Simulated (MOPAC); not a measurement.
LaCl3: excited-state calculation (part 1 of 2)

The run: excited-state calculation of LaCl3, SMILES [Cl][La]([Cl])[Cl]. Method and program: PM7-, closed shell, in an applied electric field, COSMO solvent dichloromethane (MOPAC 23.2.5).

The geometry comes from this level: GFN2-xTB.

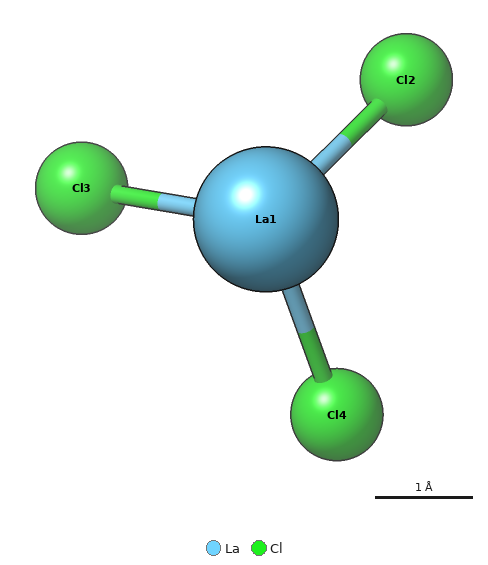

Figure 1. The structure as given in the input (ball-and-stick view, seen on its broad side; atoms are numbered from 1 in the order of the input). Sticks mark near contacts.

The input (input.mop)
```
PM7- CISDT MECI ROOT=3 EPS=8.93 SINGLET FIELD=(0.5,0,0.2) ++
ITRY=100 1SCF SHIFT=300 C.I.=(6,2) AUX(PRECISION=6) T=10M THREADS=1
Cl3La charge 0
[Cl][La]([Cl])[Cl]
La    0.000000  0    0.000000  0    0.000000  0   0   0   0
Cl    2.494111  1    0.000000  0    0.000000  0   1   0   0
Cl    2.496022  1   90.637790  1    0.000000  0   1   2   0
Cl    2.492582  1   90.595230  1   90.630990  1   1   2   3
```

Machine: 1 thread of Arm Neoverse N1, 98 GiB of memory available, shared host.

Launch command:
```bash
mopac input.mop
```

Log
```
MOPAC v23.2.5
PM7- CALCULATION RESULTS

 *  PM7        - The PM7 Hamiltonian to be used
 *  CISDT      - C.I. USES 1, 2 AND 3 ELECTRON EXCITATIONS
 *  SINGLET    - SPIN STATE DEFINED AS A SINGLET
 *  FIELD      - AN EXTERNAL ELECTRIC FIELD IS TO BE USED
 *  C.I.=(N,M) - 2 DOUBLY FILLED LEVELS USED IN A C.I. INVOLVING 6 M.O.'S
 *  ROOT       - IN A C.I. CALCULATION, ROOT "3" TO BE OPTIMIZED.
 *  EPS=8.93   - USE COSMO IMPLICIT SOLVATION MODEL
 *  1SCF       - DO 1 SCF AND THEN STOP
 *  THREADS=1  - MULTI-THREADING NOT USED
 *  SHIFT      - A DAMPING FACTOR OF  300.00 DEFINED
 *  ITRY=      - DO A MAXIMUM OF   100 ITERATIONS FOR SCF
 *  AUX        - OUTPUT AUXILIARY INFORMATION
 *  MECI       - M.E.C.I. WORKING TO BE PRINTED
PM7- CISDT MECI ROOT=3 EPS=8.93 SINGLET FIELD=(0.5,0,0.2) ITRY=100 1SCF SHIFT=300 C.I.=(6,2) AUX(PRECISION=6) T=10M THREADS=1
 Cl3La charge 0
 [Cl][La]([Cl])[Cl]
  ATOM    CHEMICAL      BOND LENGTH      BOND ANGLE     TWIST ANGLE
 NUMBER    SYMBOL       (ANGSTROMS)      (DEGREES)       (DEGREES)
   (I)                     NA:I           NB:NA:I       NC:NB:NA:I       NA    NB    NC
     1      La          0.00000000       0.0000000       0.0000000        0     0     0
     2      Cl          2.49411100  *    0.0000000       0.0000000        1     0     0
     3      Cl          2.49602200  *   90.6377900  *    0.0000000        1     2     0
     4      Cl          2.49258200  *   90.5952300  *   90.6309900  *     1     2     3

          CARTESIAN COORDINATES

    NO.       ATOM           X           Y           Z

     1        La          0.0000      0.0000      0.0000
     2        Cl          2.4941      0.0000      0.0000
     3        Cl         -0.0278      2.4959      0.0000
     4        Cl         -0.0259     -0.0274     -2.4923

           Empirical Formula: La Cl3  =     4 atoms

      MOLECULAR POINT GROUP   :   C3v

 SINGLET STATE CALCULATION

      RHF CALCULATION, NO. OF DOUBLY OCCUPIED LEVELS = 12

          THE ELECTRIC FIELD IS   0.50000   0.00000   0.20000 VOLTS/ANGSTROM

 -------------------------------------------------------------------------------
 PM7- CISDT MECI ROOT=3 EPS=8.93 SINGLET FIELD=(0.5,0,0.2) ITRY=100 1SCF SHIFT=300 C.I.=(6,2) AUX(PRECISION=6) T=10M THREADS=1
 Cl3La charge 0
 [Cl][La]([Cl])[Cl]

     1SCF WAS SPECIFIED, SO BFGS WAS NOT USED
     SCF FIELD WAS ACHIEVED

                              PM7- CALCULATION

          FINAL HEAT OF FORMATION =        -68.06650 KCAL/MOL =    -284.79023 KJ/MOL
          VAN DER WAALS AREA      =        148.74 SQUARE ANGSTROMS

          DIELECTRIC ENERGY       =         -2.00335 EV
          COSMO AREA              =        148.74 SQUARE ANGSTROMS
          COSMO VOLUME            =        151.86 CUBIC ANGSTROMS

          IONIZATION POTENTIAL    =         11.473395 EV          STATE:   3 SINGLET ????
          HOMO LUMO ENERGIES (EV) =        -11.473 -1.422
          NO. OF FILLED LEVELS    =         12
          MOLECULAR WEIGHT        =        245.2650         POINT GROUP:  C3v

          MOLECULAR DIMENSIONS (Angstroms)

            Atom       Atom       Distance
           Cl     3   Cl     2     3.54814
           Cl     4   Cl     2     3.06975
           Cl     2   La     1     1.42440

          SCF CALCULATIONS        =          2

          WALL-CLOCK TIME         =      0.117 SECONDS
          COMPUTATION TIME        =      0.116 SECONDS

  ATOM    CHEMICAL      BOND LENGTH      BOND ANGLE     TWIST ANGLE
 NUMBER    SYMBOL       (ANGSTROMS)      (DEGREES)       (DEGREES)
   (I)                     NA:I           NB:NA:I       NC:NB:NA:I       NA    NB    NC
     1      La          0.00000000       0.0000000       0.0000000        0     0     0
     2      Cl          2.49411100  *    0.0000000       0.0000000        1     0     0
     3      Cl          2.49602200  *   90.6377900  *    0.0000000        1     2     0
     4      Cl          2.49258200  *   90.5952300  *   90.6309900  *     1     2     3

                             CARTESIAN COORDINATES

   1   La        0.000000000     0.000000000     0.000000000
   2   Cl        2.494111000     0.000000000     0.000000000
   3   Cl       -0.027783984     2.495867359     0.000000000
   4   Cl       -0.025894279    -0.027448403    -2.492296350

           Empirical Formula: La Cl3  =     4 atoms

      MOLECULAR POINT GROUP   :   C3v

                  EIGENVALUES
 -27.57545 -26.30597 -25.82581 -14.09041 -13.28100 -13.26302 -12.84558 -12.42145
 -12.07668 -11.97111 -11.53856 -11.47339  -1.42161  -1.34644  -1.33918  -1.17159
  -1.14717   0.46772  68.31240  68.37638  68.59233  72.34612  72.77429  72.90300
  73.22058  73.47749  74.34271  74.37985  74.60270  74.79640  75.23211  75.50827
  75.79421  80.17848  80.28616  80.50236

              NET ATOMIC CHARGES AND DIPOLE CONTRIBUTIONS

  ATOM NO.   TYPE          CHARGE      No. of ELECS.   s-Pop       p-Pop       d-Pop
    1         La           1.266434        1.7336     0.18829     0.03521     1.51006
    2         Cl          -0.776646        7.7766     1.99298     5.78169     0.00198
    3         Cl          -0.610707        7.6107     1.99308     5.61568     0.00194
    4         Cl           0.120919        6.8791     1.99304     4.88414     0.00190
 DIPOLE           X         Y         Z       TOTAL
 POINT-CHG.    -9.238    -7.337    -1.448    11.885
 HYBRID        -0.157    -0.135     0.082     0.223
 SUM           -9.395    -7.472    -1.365    12.081

          ATOMIC ORBITAL ELECTRON POPULATIONS

     Atom    s        px        py        pz      x^2-y^2     xz        z^2       yz        xy
    1 La   0.18829   0.01147   0.01152   0.01222   0.19581   0.28984   0.67310   0.27417   0.07714
    2 Cl   1.99298   1.85007   1.96893   1.96269   0.00089   0.00037   0.00034   0.00004   0.00035
    3 Cl   1.99308   1.95283   1.81012   1.85273   0.00088   0.00004   0.00033   0.00036   0.00033
    4 Cl   1.99304   1.60552   1.47551   1.80312   0.00007   0.00034   0.00113   0.00033   0.00003

          MULTI-ELECTRON CONFIGURATION INTERACTION CALCULATION

          COMPONENT OF SPIN  =  0.0

           NO OF CONFIGURATIONS CONSIDERED = 189

 CONFIGURATIONS CONSIDERED IN C.I.
 M.O. NUMBER :        11  12  13  14  15  16
          ENERGY

              1        1   1   0   0   0   0
          0.0000       1   1   0   0   0   0

              2        1   1   0   0   0   0
          5.7406       1   0   1   0   0   0

              3        1   1   0   0   0   0
          5.7772       1   0   0   1   0   0

              4        1   1   0   0   0   0
          5.9083       1   0   0   0   1   0

              5        1   1   0   0   0   0
          5.6946       1   0   0   0   0   1

              6        1   1   0   0   0   0
          5.7480       0   1   1   0   0   0

              7        1   1   0   0   0   0
          5.7713       0   1   0   1   0   0

              8        1   1   0   0   0   0
          5.9868       0   1   0   0   1   0

              9        1   1   0   0   0   0
          5.6903       0   1   0   0   0   1

             10        1   1   0   0   0   0
         18.9173       0   0   1   1   0   0

             11        1   1   0   0   0   0
         19.3231       0   0   1   0   1   0

             12        1   1   0   0   0   0
         18.2201       0   0   1   0   0   1

             13        1   1   0   0   0   0
         18.8812       0   0   0   1   1   0

             14        1   1   0   0   0   0
         18.5328       0   0   0   1   0   1

             15        1   1   0   0   0   0
         18.4276       0   0   0   0   1   1

             16        1   0   1   0   0   0
          5.7406       1   1   0   0   0   0

             17        1   0   1   0   0   0
         20.5202       1   0   1   0   0   0

             18        1   0   1   0   0   0
         19.5154       1   0   0   1   0   0

             19        1   0   1   0   0   0
         19.8669       1   0   0   0   1   0

             20        1   0   1   0   0   0
         18.8404       1   0   0   0   0   1

             21        1   0   1   0   0   0
         20.4491       0   1   1   0   0   0

             22        1   0   1   0   0   0
         19.4310       0   1   0   1   0   0

             23        1   0   1   0   0   0
         19.8670       0   1   0   0   1   0

             24        1   0   1   0   0   0
         18.7577       0   1   0   0   0   1

             25        1   0   1   0   0   0
         41.6159       0   0   1   1   0   0

             26        1   0   1   0   0   0
         42.2422       0   0   1   0   1   0

             27        1   0   1   0   0   0
         40.3265       0   0   1   0   0   1

             28        1   0   1   0   0   0
         40.7589       0   0   0   1   1   0

             29        1   0   1   0   0   0
         39.5977       0   0   0   1   0   1

             30        1   0   1   0   0   0
         39.7130       0   0   0   0   1   1

             31        1   0   0   1   0   0
          5.7772       1   1   0   0   0   0

             32        1   0   0   1   0   0
         19.5154       1   0   1   0   0   0

             33        1   0   0   1   0   0
         20.4112       1   0   0   1   0   0

             34        1   0   0   1   0   0
         19.5650       1   0   0   0   1   0

             35        1   0   0   1   0   0
         19.0527       1   0   0   0   0   1

             36        1   0   0   1   0   0
         19.4319       0   1   1   0   0   0

             37        1   0   0   1   0   0
         20.3145       0   1   0   1   0   0

             38        1   0   0   1   0   0
         19.5528       0   1   0   0   1   0

             39        1   0   0   1   0   0
         18.9577       0   1   0   0   0   1

             40        1   0   0   1   0   0
         41.4580       0   0   1   1   0   0

             41        1   0   0   1   0   0
         40.8865       0   0   1   0   1   0

             42        1   0   0   1   0   0
         39.4850       0   0   1   0   0   1

             43        1   0   0   1   0   0
         41.3039       0   0   0   1   1   0

             44        1   0   0   1   0   0
         40.6569       0   0   0   1   0   1

             45        1   0   0   1   0   0
         39.5745       0   0   0   0   1   1

             46        1   0   0   0   1   0
          5.9083       1   1   0   0   0   0

             47        1   0   0   0   1   0
         19.8669       1   0   1   0   0   0

             48        1   0   0   0   1   0
         19.5650       1   0   0   1   0   0

             49        1   0   0   0   1   0
         21.0438       1   0   0   0   1   0

             50        1   0   0   0   1   0
         19.0677       1   0   0   0   0   1

             51        1   0   0   0   1   0
         19.7907       0   1   1   0   0   0

             52        1   0   0   0   1   0
         19.4756       0   1   0   1   0   0

             53        1   0   0   0   1   0
         21.0388       0   1   0   0   1   0

             54        1   0   0   0   1   0
         18.9799       0   1   0   0   0   1

             55        1   0   0   0   1   0
         40.8395       0   0   1   1   0   0

             56        1   0   0   0   1   0
         42.5930       0   0   1   0   1   0

             57        1   0   0   0   1   0
         39.7277       0   0   1   0   0   1

             58        1   0   0   0   1   0
         41.8127       0   0   0   1   1   0

             59        1   0   0   0   1   0
         39.7019       0   0   0   1   0   1

             60        1   0   0   0   1   0
         40.9444       0   0   0   0   1   1

             61        1   0   0   0   0   1
          5.6946       1   1   0   0   0   0

             62        1   0   0   0   0   1
         18.8404       1   0   1   0   0   0

             63        1   0   0   0   0   1
         19.0527       1   0   0   1   0   0

             64        1   0   0   0   0   1
         19.0677       1   0   0   0   1   0

             65        1   0   0   0   0   1
         19.1235       1   0   0   0   0   1

             66        1   0   0   0   0   1
         18.7684       0   1   1   0   0   0

             67        1   0   0   0   0   1
         18.9675       0   1   0   1   0   0

             68        1   0   0   0   0   1
         19.0669       0   1   0   0   1   0

             69        1   0   0   0   0   1
         19.0399       0   1   0   0   0   1

             70        1   0   0   0   0   1
         39.5187       0   0   1   1   0   0

             71        1   0   0   0   0   1
         39.8083       0   0   1   0   1   0

             72        1   0   0   0   0   1
         38.9749       0   0   1   0   0   1

             73        1   0   0   0   0   1
         39.5422       0   0   0   1   1   0

             74        1   0   0   0   0   1
         39.4633       0   0   0   1   0   1

             75        1   0   0   0   0   1
         39.2420       0   0   0   0   1   1

             76        0   1   1   0   0   0
          5.7480       1   1   0   0   0   0

             77        0   1   1   0   0   0
         20.4491       1   0   1   0   0   0

             78        0   1   1   0   0   0
         19.4319       1   0   0   1   0   0

             79        0   1   1   0   0   0
         19.7907       1   0   0   0   1   0

             80        0   1   1   0   0   0
         18.7684       1   0   0   0   0   1

             81        0   1   1   0   0   0
         21.3342       0   1   1   0   0   0

             82        0   1   1   0   0   0
         20.3038       0   1   0   1   0   0

             83        0   1   1   0   0   0
         20.7470       0   1   0   0   1   0

             84        0   1   1   0   0   0
         19.6419       0   1   0   0   0   1

             85        0   1   1   0   0   0
         42.4103       0   0   1   1   0   0

             86        0   1   1   0   0   0
         43.0437       0   0   1   0   1   0

             87        0   1   1   0   0   0
         41.1322       0   0   1   0   0   1

             88        0   1   1   0   0   0
         41.5481       0   0   0   1   1   0

             89        0   1   1   0   0   0
         40.3911       0   0   0   1   0   1

             90        0   1   1   0   0   0
         40.5136       0   0   0   0   1   1

             91        0   1   0   1   0   0
          5.7713       1   1   0   0   0   0

             92        0   1   0   1   0   0
         19.4310       1   0   1   0   0   0

             93        0   1   0   1   0   0
         20.3145       1   0   0   1   0   0

             94        0   1   0   1   0   0
         19.4756       1   0   0   0   1   0

             95        0   1   0   1   0   0
         18.9675       1   0   0   0   0   1

             96        0   1   0   1   0   0
         20.3038       0   1   1   0   0   0

             97        0   1   0   1   0   0
         21.1740       0   1   0   1   0   0

             98        0   1   0   1   0   0
         20.4195       0   1   0   0   1   0

             99        0   1   0   1   0   0
         19.8286       0   1   0   0   0   1

            100        0   1   0   1   0   0
         42.2391       0   0   1   1   0   0

            101        0   1   0   1   0   0
         41.6748       0   0   1   0   1   0

            102        0   1   0   1   0   0
         40.2775       0   0   1   0   0   1

            103        0   1   0   1   0   0
         42.0799       0   0   0   1   1   0

            104        0   1   0   1   0   0
         41.4371       0   0   0   1   0   1

            105        0   1   0   1   0   0
         40.3619       0   0   0   0   1   1

            106        0   1   0   0   1   0
          5.9868       1   1   0   0   0   0

            107        0   1   0   0   1   0
         19.8670       1   0   1   0   0   0

            108        0   1   0   0   1   0
         19.5528       1   0   0   1   0   0

            109        0   1   0   0   1   0
         21.0388       1   0   0   0   1   0

            110        0   1   0   0   1   0
         19.0669       1   0   0   0   0   1

            111        0   1   0   0   1   0
         20.7470       0   1   1   0   0   0

            112        0   1   0   0   1   0
         20.4195       0   1   0   1   0   0

            113        0   1   0   0   1   0
         21.9899       0   1   0   0   1   0

            114        0   1   0   0   1   0
         19.9352       0   1   0   0   0   1

            115        0   1   0   0   1   0
         41.7051       0   0   1   1   0   0

            116        0   1   0   0   1   0
         43.4657       0   0   1   0   1   0

            117        0   1   0   0   1   0
         40.6046       0   0   1   0   0   1

            118        0   1   0   0   1   0
         42.6731       0   0   0   1   1   0

            119        0   1   0   0   1   0
         40.5665       0   0   0   1   0   1

            120        0   1   0   0   1   0
         41.8161       0   0   0   0   1   1

            121        0   1   0   0   0   1
          5.6903       1   1   0   0   0   0

            122        0   1   0   0   0   1
         18.7577       1   0   1   0   0   0

            123        0   1   0   0   0   1
         18.9577       1   0   0   1   0   0

            124        0   1   0   0   0   1
         18.9799       1   0   0   0   1   0

            125        0   1   0   0   0   1
         19.0399       1   0   0   0   0   1

            126        0   1   0   0   0   1
         19.6419       0   1   1   0   0   0

            127        0   1   0   0   0   1
         19.8286       0   1   0   1   0   0

            128        0   1   0   0   0   1
         19.9352       0   1   0   0   1   0

            129        0   1   0   0   0   1
         19.9124       0   1   0   0   0   1

            130        0   1   0   0   0   1
         40.3014       0   0   1   1   0   0

            131        0   1   0   0   0   1
         40.5983       0   0   1   0   1   0

            132        0   1   0   0   0   1
         39.7690       0   0   1   0   0   1

            133        0   1   0   0   0   1
         40.3198       0   0   0   1   1   0

            134        0   1   0   0   0   1
         40.2451       0   0   0   1   0   1
```
